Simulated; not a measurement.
System: linear Au chain, Cl placed at the side, bridge site.

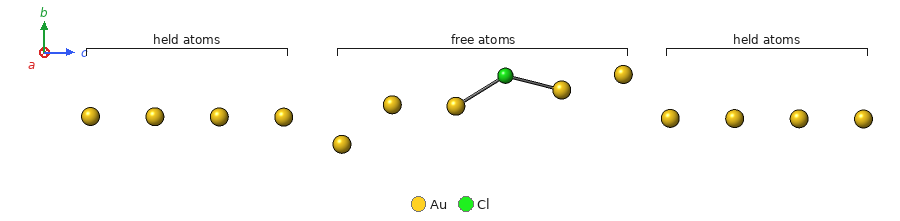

The structure (gold yellow, chlorine green).

The cell holds 14 atoms: 13 Au and 1 Cl. Cell: a = 7.500 Å, b = 7.500 Å, c = 33.558 Å, α = 90.0°, β = 90.0°, γ = 90.0°. Regions: held atoms, 8 atoms (8 Au); free atoms, 6 atoms (5 Au and 1 Cl). Vacuum lies along a. The structure's axis is c.

```xyz
14
Lattice="7.5000 0.0000 0.0000 0.0000 7.5000 0.0000 0.0000 0.0000 33.5577" Properties=species:S:1:pos:R:3
Au    3.7500    3.7500    0.0000
Au    3.7500    3.7500    2.5814
Au    3.7500    3.7500    5.1627
Au    3.7500    3.7500    7.7441
Au    3.7500    2.6735   10.0766
Au    3.7500    4.2567   12.0947
Au    3.7500    4.2068   14.6422
Au    3.7500    4.8690   18.8840
Au    3.7500    5.4963   21.3522
Au    3.7500    3.7500   23.2323
Au    3.7500    3.7500   25.8136
Au    3.7500    3.7500   28.3950
Au    3.7500    3.7500   30.9763
Cl    3.7500    5.4316   16.6265
```

Computed with an electronic-structure code: DFT PBE, plane waves, PAW; transmission of a junction in a chain. Settings: cutoff 420 eV, 1×1×4 k-mesh, Fermi-Dirac occupations, smearing width 0.05 eV, defect Cl placed at the side, bridge site. The program calls the step of the lead's Hamiltonian too large. The largest term of its error estimate for the conductance is 5 %. Spin-orbit coupling is left out.

Question: What does the calculation give for the transmission against energy?

Each channel passes at most one electron wave, so a value between whole numbers means that at least one channel is partly reflected. At the Fermi level the transmission is 0.738.

Transmission, one spin against energy, zero at the Fermi level:

| energy (eV) | transmission, one spin |
| --- | --- |
| -2.000 | 1.13 |
| -1.790 | 0.694 |
| -1.720 | 0.971 |
| -1.615 | 0.794 |
| -1.510 | 1.35 |
| -1.405 | 0.420 |
| -1.230 | 1.88 |
| -1.195 | 1.71 |
| -1.055 | 1.90 |
| -0.985 | 1.58 |
| -0.810 | 0.568 |
| -0.635 | 0.985 |
| -0.600 | 0.608 |
| -0.390 | 0.588 |
| -0.215 | 0.717 |
| -0.005 | 0.736 |
| 0.205 | 0.671 |
| 0.415 | 0.551 |
| 0.590 | 0.435 |
| 0.800 | 0.306 |
| 1.010 | 0.216 |
| 1.185 | 0.168 |
| 1.395 | 0.136 |
| 1.605 | 0.122 |
| 1.815 | 0.125 |

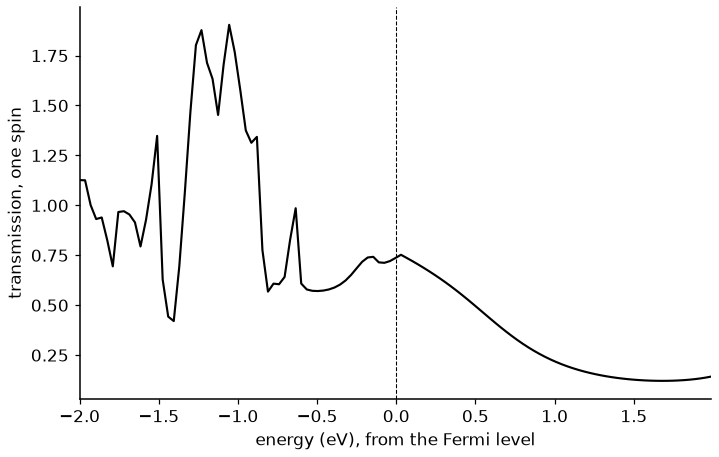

Transmission, one spin, plotted against energy.

The run (SCF, transmission and DOS, PBE, Au13Cl, 14 atoms, k-mesh 1×1×4, cutoff 420 eV) took 69 s on 4 threads of Arm Neoverse V2, shared host.

[Logs are printed without paths, hosts, clocks, repeated set-up lines and the standing remarks that a program may print on its own settings, such as how far it seeks lower states.]

[Hosts, paths, dates, database ids (printed as entryN), source tags and the programs' standing remarks are cut or masked in the printed files.]
